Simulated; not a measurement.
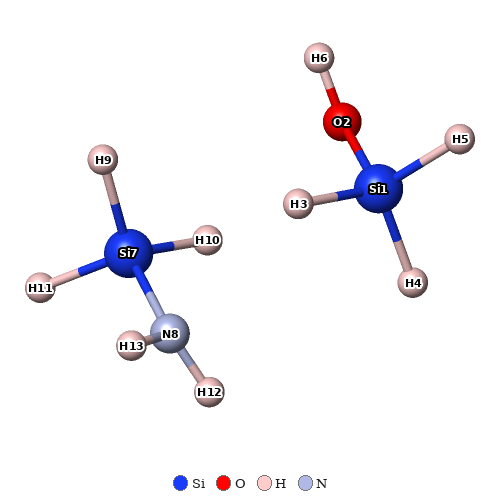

The system is the pair H₄OSi···H₅NSi; the picture shows the reference structure. 
- The turn is about an axis along (−0.85, −0.52, 0.10) in the frame of the relaxed pair, normal to the line between the partners.
- Coordinates scanned: (1) distance Si7···Si1; (2) turn of Si1, O2, H3, H4, H5, H6 about its own atom Si1.
- The scan uses a 15 × 15 grid.
- Points are written as (first, second).
- Energies: eV, counted from the lowest grid point.
- Energies and slopes of some neighbouring points disagree (a jump in structure or state, or too coarse a mesh).
- The calculation used RHF/def2-SVPD.

Its coordinates:

```xyz
13

Si    0.2037   -0.8115   -2.1777
O    -0.7564    0.4864   -1.7822
H     1.6055   -0.5963   -1.7516
H    -0.3710   -1.9894   -1.5031
H     0.1992   -1.0238   -3.6466
H    -0.5748    1.3419   -2.1320
Si   -0.3928    0.9428    1.9096
N     0.4860   -0.5226    1.6101
H     0.2145    2.0335    1.1117
H    -1.8033    0.7220    1.5244
H    -0.3736    1.3826    3.3321
H     0.0810   -1.4115    1.8209
H     1.4821   -0.5539    1.6845
```

Range: distance Si7···Si1 from 3.770 to 5.770 Å; turn of Si1, O2, H3, H4, H5, H6 about its own atom Si1 from −180 to 156°.

Q: What will the energy surface look like?

A: The lowest grid point is at (5.770 Å, −84°). It lies on the edge of the grid, but the force there points inwards, so the minimum lies inside the range. Some other grid points that lie below all their computed neighbours, which need not make them true minima: (4.380 Å, 108°) (0.008 eV higher); (4.683 Å, 12°) (0.037 eV higher). The highest grid point, (3.770 Å, −84°), lies 11.92 eV above the lowest.

```csv
"second ↓, first →",3.770,3.819,3.901,4.001,4.116,4.243,4.380,4.527,4.683,4.847,5.018,5.197,5.381,5.573,5.770
156,1.13,1.01,0.82,0.64,0.49,0.36,0.26,0.19,0.14,0.11,0.08,0.07,0.06,0.06,0.06
132,0.47,0.40,0.32,0.24,0.18,0.13,0.09,0.07,0.06,0.05,0.05,0.04,0.05,0.05,0.05
108,0.09,0.07,0.05,0.03,0.02,0.01,0.01,0.01,0.01,0.02,0.03,0.03,0.04,0.04,0.05
84,0.12,0.10,0.08,0.06,0.05,0.04,0.03,0.03,0.03,0.03,0.04,0.04,0.04,0.05,0.05
60,0.28,0.25,0.21,0.17,0.13,0.10,0.08,0.07,0.06,0.06,0.05,0.05,0.05,0.05,0.06
36,0.32,0.29,0.24,0.19,0.14,0.11,0.09,0.07,0.06,0.05,0.05,0.05,0.05,0.05,0.05
12,0.19,0.16,0.13,0.10,0.07,0.05,0.04,0.04,0.04,0.04,0.04,0.04,0.05,0.05,0.05
−12,0.26,0.22,0.17,0.13,0.09,0.07,0.06,0.05,0.05,0.05,0.05,0.05,0.06,0.06,0.06
−36,1.81,1.63,1.36,1.09,0.85,0.65,0.49,0.36,0.27,0.20,0.16,0.12,0.10,0.09,0.08
−60,7.56,6.77,5.60,4.42,3.34,2.43,1.71,1.16,0.77,0.50,0.31,0.20,0.13,0.09,0.06
−84,11.92,10.42,8.25,6.13,4.29,2.86,1.81,1.09,0.61,0.32,0.16,0.06,0.02,0.00,0.00
−108,4.43,3.76,2.86,2.03,1.37,0.88,0.54,0.31,0.17,0.09,0.05,0.03,0.02,0.02,0.02
−132,0.74,0.63,0.50,0.37,0.26,0.18,0.13,0.09,0.07,0.06,0.05,0.05,0.05,0.05,0.05
−156,0.73,0.65,0.55,0.44,0.34,0.26,0.20,0.15,0.11,0.09,0.08,0.07,0.06,0.06,0.06
−180,1.25,1.12,0.93,0.74,0.57,0.43,0.32,0.23,0.17,0.13,0.10,0.08,0.07,0.06,0.06
```

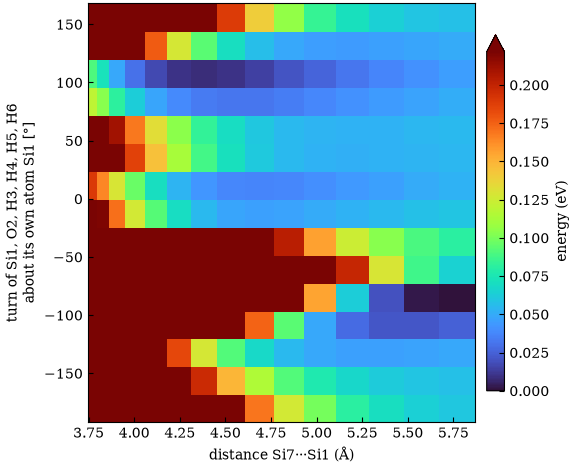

Drawn: one coloured cell a grid point, one colour for all values above the top of the scale.

Each point was launched as `dft run input.yaml --threads 1 --pin off --max-ram 2560MiB --backend cpu --events-out ev --progress --plain --runs-dir out`. Time for the 225 points that were run: 20 min on 1 thread of Intel(R) Xeon(R) 6975P-C (Granite Rapids), with other jobs on the host.
